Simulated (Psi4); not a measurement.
# Energy and gradient calculation, with input and output: C$_{3}$H$_{3}$

- system: C$_{3}$H$_{3}$, multiplicity 2
- method: r2SCAN/aug-cc-pVDZ, UKS (Psi4 1.11)

The geometry comes from this level: GFN2-xTB.

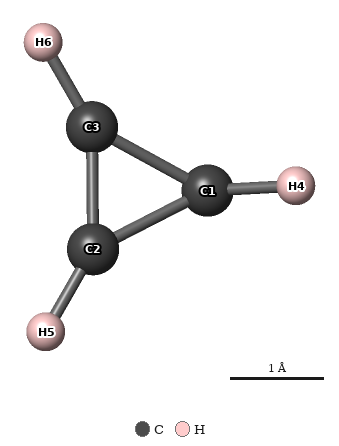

The structure (ball-and-stick view, seen on its broad side; atoms are numbered from 1 in the order of the input).

The input (c3h3.py)
```python
import psi4

psi4.set_memory(1600000000)
psi4.set_num_threads(1)
psi4.set_output_file('output.dat', False)

molecule = psi4.geometry("""
0 2
C     -0.676090    -0.526070    -0.395270
C      0.579870     0.227280    -0.456390
C      0.160520    -0.133930     0.743790
H     -1.668900    -0.184210    -0.639310
H      1.299980     0.737030    -1.049980
H      0.304610    -0.120110     1.797160
symmetry c1
""")

psi4.set_options(dict(basis='aug-cc-pVDZ', reference='uks', scf_type='df', guess='modhuckel'))

E, wfn = psi4.gradient("R2SCAN", molecule=molecule, return_wfn=True)
print('gradient / Eh bohr^-1')
print(E.np.round(6))
print(f'energy = {wfn.energy():.10f} Eh')
for k, v in sorted(psi4.core.scalar_variables().items()):
    print(f'{k:45s} {v:18.10f}')
```

Machine: 1 thread of AMD EPYC (Zen 5), 16 GiB of memory available, shared host.

Run as:
```bash
python c3h3.py
```

The program's output
```
Psi4 1.11 release

gradient() will perform analytic gradient computation.

   => Loading Basis Set <=

    Name: AUG-CC-PVDZ
    Role: ORBITAL
    Keyword: BASIS

         ---------------------------------------------------------
                                   SCF
                              UKS Reference
                        1 Threads,   1525 MiB Core
         ---------------------------------------------------------

  ==> Geometry <==

    Molecular point group: c1
    Full point group: C1

    Geometry (in Angstrom), charge = 0, multiplicity = 2:

       Center              X                  Y                   Z               Mass
    ------------   -----------------  -----------------  -----------------  -----------------
         C           -0.694201835771    -0.404180700840    -0.364885060913    12.000000000000
         C            0.561758164229     0.349169299160    -0.426005060913    12.000000000000
         C            0.142408164229    -0.012040700840     0.774174939087    12.000000000000
         H           -1.687011835771    -0.062320700840    -0.608925060913     1.007825032230
         H            1.281868164229     0.858919299160    -1.019595060913     1.007825032230
         H            0.286498164229     0.001779299160     1.827544939087     1.007825032230

  Running in c1 symmetry.

  Rotational constants: A =      1.05722  B =      0.89132  C =      0.49819 [cm^-1]
  Rotational constants: A =  31694.79737  B =  26721.14894  C =  14935.45511 [MHz]
  Nuclear repulsion =   57.963474263110868

  Charge       = 0
  Multiplicity = 2
  Electrons    = 21
  Nalpha       = 11
  Nbeta        = 10

  ==> Algorithm <==

  SCF Algorithm Type is DF.
  DIIS enabled.
  MOM disabled.
  Fractional occupation disabled.
  Guess Type is MODHUCKEL.
  Energy threshold   = 1.00e-08
  Density threshold  = 1.00e-08
  Integral threshold = 1.00e-12

  ==> Primary Basis <==

  Basis Set: AUG-CC-PVDZ
    Blend: AUG-CC-PVDZ
    Number of shells: 42
    Number of basis functions: 96
    Number of Cartesian functions: 102
    Spherical Harmonics?: true
    Max angular momentum: 2

  ==> DFT Potential <==

   => LibXC <=

    Version 7.1.2

   => Composite Functional: R2SCAN <=

    r2SCAN Meta-GGA XC Functional  (0.1021/acs.jpclett.0c02405)

    Deriv               =              1
    GGA                 =           TRUE
    Meta                =           TRUE

    Exchange Hybrid     =          FALSE
    MP2 Hybrid          =          FALSE

   => Exchange Functionals <=

    1.0000   XC_MGGA_X_R2SCAN

   => Correlation Functionals <=

    1.0000   XC_MGGA_C_R2SCAN

   => LibXC Density Thresholds  <==

    XC_MGGA_C_R2SCAN:  1.00E-15
    XC_MGGA_X_R2SCAN:  1.00E-11

   => Molecular Quadrature <=

    Radial Scheme          =       TREUTLER
    Pruning Scheme         =           NONE
    Nuclear Scheme         =       TREUTLER

    Blocking Scheme        =         OCTREE
    BS radius alpha        =              1
    Pruning alpha          =              1
    Radial Points          =             75
    Spherical Points       =            302
    Total Points           =         131864
    Total Blocks           =           1050
    Max Points             =            256
    Max Functions          =             96
    Weights Tolerance      =       1.00E-15

   => Loading Basis Set <=

    Name: (AUG-CC-PVDZ AUX)
    Role: JKFIT
    Keyword: DF_BASIS_SCF

  ==> Integral Setup <==

  DFHelper Memory: AOs need 0.027 GiB; user supplied 0.208 GiB.
  SCF_SUBTYPE=INCORE selected. In-core MEM_DF algorithm will be used.
  Using in-core AOs.

  ==> MemDFJK: Density-Fitted J/K Matrices <==

    J tasked:                   Yes
    K tasked:                    No
    wK tasked:                   No
    Memory [MiB]:               212
    Algorithm:                 Core
    Schwarz Cutoff:           1E-12
    Mask sparsity (%):       0.0000
    Fitting Condition:        1E-10

   => Auxiliary Basis Set <=

  Basis Set: (AUG-CC-PVDZ AUX)
    Blend: AUG-CC-PVDZ-JKFIT
    Number of shells: 120
    Number of basis functions: 354
    Number of Cartesian functions: 408
    Spherical Harmonics?: true
    Max angular momentum: 3

  Cached 100.0% of DFT collocation blocks in 0.910 [GiB].

  Minimum eigenvalue in the overlap matrix is 5.5532058091E-05.
  Reciprocal condition number of the overlap matrix is 6.1059811664E-06.
    Using symmetric orthogonalization.

  ==> Pre-Iterations <==

   -------------------------------------------------------
    Irrep   Nso     Nmo     Nalpha   Nbeta   Ndocc  Nsocc
   -------------------------------------------------------
     A         96      96      11      10      10       1
   -------------------------------------------------------
    Total      96      96      11      10      10       1
   -------------------------------------------------------

  ==> Iterations <==

                           Total Energy        Delta E     RMS |[F,P]|

   @DF-UKS iter   1:  -114.89144552428640   -1.14891e+02   1.62074e-02 DIIS/ADIIS
   @DF-UKS iter   2:  -114.90699688655779   -1.55514e-02   1.30530e-02 DIIS/ADIIS
   @DF-UKS iter   3:  -115.35414317300172   -4.47146e-01   1.00600e-02 DIIS/ADIIS
   @DF-UKS iter   4:  -115.84785100605370   -4.93708e-01   2.87480e-03 DIIS/ADIIS
   @DF-UKS iter   5:  -115.88650993154140   -3.86589e-02   1.04027e-03 DIIS/ADIIS
   @DF-UKS iter   6:  -115.89313292377857   -6.62299e-03   1.47314e-04 DIIS/ADIIS
   @DF-UKS iter   7:  -115.89328504784737   -1.52124e-04   1.57897e-04 DIIS/ADIIS
   @DF-UKS iter   8:  -115.89338237410186   -9.73263e-05   9.46101e-05 DIIS
   @DF-UKS iter   9:  -115.89343098914672   -4.86150e-05   1.73442e-05 DIIS
   @DF-UKS iter  10:  -115.89343309944820   -2.11030e-06   4.49381e-06 DIIS
   @DF-UKS iter  11:  -115.89343330918157   -2.09733e-07   1.02388e-06 DIIS
   @DF-UKS iter  12:  -115.89343332084330   -1.16617e-08   2.40855e-07 DIIS
   @DF-UKS iter  13:  -115.89343332160402   -7.60721e-10   9.78452e-08 DIIS
   @DF-UKS iter  14:  -115.89343332179651   -1.92486e-10   6.48736e-08 DIIS
   @DF-UKS iter  15:  -115.89343332195971   -1.63197e-10   2.85954e-08 DIIS
   @DF-UKS iter  16:  -115.89343332199729   -3.75877e-11   9.17565e-09 DIIS
  Energy and wave function converged.

  ==> Post-Iterations <==

   Electrons on quadrature grid:
      Nalpha   =   11.0000010032 ; deviation = 1.003e-06
      Nbeta    =   10.0000015052 ; deviation = 1.505e-06
      Ntotal   =   21.0000025084 ; deviation = 2.508e-06

   @Spin Contamination Metric:   5.451935678E-03
   @S^2 Expected:                7.500000000E-01
   @S^2 Observed:                7.554519357E-01
   @S   Expected:                5.000000000E-01
   @S   Observed:                5.000000000E-01

    Orbital Energies [Eh]
    ---------------------

    Alpha Occupied:

       1A    -10.085622     2A    -10.084825     3A    -10.068668
       4A     -0.862460     5A     -0.562355     6A     -0.555614
       7A     -0.483419     8A     -0.369574     9A     -0.313077
      10A     -0.291454    11A     -0.146449

    Alpha Virtual:

      12A     -0.051799    13A      0.014433    14A      0.024719
      15A      0.028039    16A      0.058725    17A      0.078763
      18A      0.085952    19A      0.089071    20A      0.104674
      21A      0.117226    22A      0.118332    23A      0.121575
      24A      0.121590    25A      0.132753    26A      0.180303
      27A      0.184926    28A      0.202585    29A      0.218763
      30A      0.230480    31A      0.243129    32A      0.275804
      33A      0.321973    34A      0.332100    35A      0.337573
      36A      0.371207    37A      0.381137    38A      0.403099
      39A      0.422368    40A      0.435468    41A      0.454763
      42A      0.484332    43A      0.496826    44A      0.499308
      45A      0.508605    46A      0.511663    47A      0.555540
      48A      0.578475    49A      0.582773    50A      0.596747
      51A      0.597644    52A      0.637336    53A      0.664871
      54A      0.708023    55A      0.721000    56A      0.741776
      57A      0.786286    58A      0.805357    59A      0.819569
      60A      0.908306    61A      0.925274    62A      0.959021
      63A      1.002119    64A      1.087827    65A      1.160728
      66A      1.193455    67A      1.231924    68A      1.286162
      69A      1.353253    70A      1.381069    71A      1.392783
      72A      1.426321    73A      1.459256    74A      1.488653
      75A      1.555739    76A      1.585922    77A      1.616205
      78A      1.667033    79A      1.727446    80A      1.773550
      81A      1.781419    82A      1.850037    83A      1.893322
      84A      2.138566    85A      2.140273    86A      2.195580
      87A      2.224815    88A      2.300505    89A      2.390753
      90A      2.436809    91A      2.437778    92A      2.490491
      93A      2.639852    94A      2.724875    95A      3.219922
      96A      3.664338

    Beta Occupied:

       1A    -10.083898     2A    -10.083096     3A    -10.054588
       4A     -0.852881     5A     -0.551312     6A     -0.542745
       7A     -0.472194     8A     -0.342267     9A     -0.297863
      10A     -0.283096

    Beta Virtual:

      11A     -0.042706    12A     -0.037344    13A      0.020434
      14A      0.029940    15A      0.037529    16A      0.065115
      17A      0.083235    18A      0.091815    19A      0.095991
      20A      0.114469    21A      0.120288    22A      0.123538
      23A      0.127512    24A      0.131729    25A      0.138895
      26A      0.189910    27A      0.194127    28A      0.212373
      29A      0.224717    30A      0.238710    31A      0.252802
      32A      0.294885    33A      0.339489    34A      0.344896
      35A      0.347305    36A      0.381806    37A      0.399887
      38A      0.422443    39A      0.439688    40A      0.443304
      41A      0.476814    42A      0.495090    43A      0.511018
      44A      0.517471    45A      0.521477    46A      0.539068
      47A      0.585349    48A      0.589978    49A      0.605541
      50A      0.617034    51A      0.623142    52A      0.657394
      53A      0.694320    54A      0.737184    55A      0.758293
      56A      0.765024    57A      0.805121    58A      0.832512
      59A      0.838308    60A      0.922916    61A      0.943493
      62A      0.976060    63A      1.049395    64A      1.109860
      65A      1.195240    66A      1.213749    67A      1.245337
      68A      1.303234    69A      1.368980    70A      1.386128
      71A      1.407590    72A      1.448942    73A      1.493909
      74A      1.500094    75A      1.572192    76A      1.602131
      77A      1.623683    78A      1.698900    79A      1.739643
      80A      1.779669    81A      1.794586    82A      1.870484
      83A      1.923795    84A      2.159797    85A      2.176451
      86A      2.213534    87A      2.228779    88A      2.312168
      89A      2.401673    90A      2.449805    91A      2.450920
      92A      2.534482    93A      2.646686    94A      2.745370
      95A      3.238871    96A      3.667526

    Final Occupation by Irrep:
              A
    DOCC [    10 ]
    SOCC [     1 ]
    NA   [    11 ]
    NB   [    10 ]

  @DF-UKS Final Energy:  -115.89343332199729

   => Energetics <=

    Nuclear Repulsion Energy =             57.9634742631108679
    One-Electron Energy =                -269.0487245325210210
    Two-Electron Energy =                 112.4329675715058272
    DFT Exchange-Correlation Energy =     -17.2411506240929704
    Empirical Dispersion Energy =           0.0000000000000000
    VV10 Nonlocal Energy =                  0.0000000000000000
    Total Energy =                       -115.8934333219972928

  UHF NO Occupations:
  HONO-2 :    9  A 1.9992490
  HONO-1 :   10  A 1.9986178
  HONO-0 :   11  A 1.0000000
  LUNO+0 :   12  A 0.0013822
  LUNO+1 :   13  A 0.0007510
  LUNO+2 :   14  A 0.0003305
  LUNO+3 :   15  A 0.0001679

Computation Completed

Properties will be evaluated at   0.000000,   0.000000,   0.000000 [a0]

Properties computed using the SCF density matrix

 Multipole Moments:

 ------------------------------------------------------------------------------------
     Multipole            Electronic (a.u.)      Nuclear  (a.u.)        Total (a.u.)
 ------------------------------------------------------------------------------------

 L = 1.  Multiply by 2.5417464519 to convert [e a0] to [Debye]
 Dipole X            :          0.3843471           -0.1112265            0.2731205
 Dipole Y            :         -0.2861453            0.7484549            0.4623096
 Dipole Z            :          0.0477011            0.1865797            0.2342808
 Magnitude           :                                                    0.5858433

 ------------------------------------------------------------------------------------

	total time  =         20 seconds =       0.33 minutes

         ------------------------------------------------------------
                                   SCF GRAD
         ------------------------------------------------------------

  ==> Geometry <==

    Molecular point group: c1
    Full point group: C1

    Geometry (in Angstrom), charge = 0, multiplicity = 2:

       Center              X                  Y                   Z               Mass
    ------------   -----------------  -----------------  -----------------  -----------------
         C           -0.694201835771    -0.404180700840    -0.364885060913    12.000000000000
         C            0.561758164229     0.349169299160    -0.426005060913    12.000000000000
         C            0.142408164229    -0.012040700840     0.774174939087    12.000000000000
         H           -1.687011835771    -0.062320700840    -0.608925060913     1.007825032230
         H            1.281868164229     0.858919299160    -1.019595060913     1.007825032230
         H            0.286498164229     0.001779299160     1.827544939087     1.007825032230

  Nuclear repulsion =   57.963474263110868

  ==> Basis Set <==

  Basis Set: AUG-CC-PVDZ
    Blend: AUG-CC-PVDZ
    Number of shells: 42
    Number of basis functions: 96
    Number of Cartesian functions: 102
    Spherical Harmonics?: true
    Max angular momentum: 2

  ==> DFJKGrad: Density-Fitted SCF Gradients <==

    Gradient:                    1
    J tasked:                  Yes
    K tasked:                   No
    wK tasked:                  No
    Integrals threads:           1
    Memory [MiB]:             1144
    Schwarz Cutoff:          1E-12
    Fitting Condition:       1E-10

   => Auxiliary Basis Set <=

  Basis Set: (AUG-CC-PVDZ AUX)
    Blend: AUG-CC-PVDZ-JKFIT
    Number of shells: 120
    Number of basis functions: 354
    Number of Cartesian functions: 408
    Spherical Harmonics?: true
    Max angular momentum: 3

  ==> DFT Potential <==

   => LibXC <=

    Version 7.1.2

   => Composite Functional: R2SCAN <=

    r2SCAN Meta-GGA XC Functional  (0.1021/acs.jpclett.0c02405)

    Deriv               =              1
    GGA                 =           TRUE
    Meta                =           TRUE

    Exchange Hybrid     =          FALSE
    MP2 Hybrid          =          FALSE

   => Exchange Functionals <=

    1.0000   XC_MGGA_X_R2SCAN

   => Correlation Functionals <=

    1.0000   XC_MGGA_C_R2SCAN

   => LibXC Density Thresholds  <==

    XC_MGGA_C_R2SCAN:  1.00E-15
    XC_MGGA_X_R2SCAN:  1.00E-11

   => Molecular Quadrature <=

    Radial Scheme          =       TREUTLER
    Pruning Scheme         =           NONE
    Nuclear Scheme         =       TREUTLER

    Blocking Scheme        =         OCTREE
    BS radius alpha        =              1
    Pruning alpha          =              1
    Radial Points          =             75
    Spherical Points       =            302
    Total Points           =         131864
    Total Blocks           =           1050
    Max Points             =            256
    Max Functions          =             96
    Weights Tolerance      =       1.00E-15

  -Total Gradient:
     Atom            X                  Y                   Z
    ------   -----------------  -----------------  -----------------
       1       -0.011946445396     0.003671357654    -0.003241300661
       2        0.010810738884     0.007579342442    -0.010424432714
       3        0.001460631813    -0.000536270346     0.017027696283
       4        0.013800765499    -0.002976726148     0.003951935509
       5       -0.011769822846    -0.007502115435     0.009240996584
       6       -0.002777284820     0.000259669900    -0.016553081922

	total time  =          2 seconds =       0.03 minutes
```

Results in brief

| quantity | value |
| --- | --- |
| outcome | converged |
| total energy | −115.893433 hartree |
| basis functions | 96 |
| largest force | 0.879 eV/Å |
| ⟨S²⟩ | 0.755 |
| dipole moment | 1.49 D |
| wall time | 23 s |
| peak memory | 1.2 GiB |
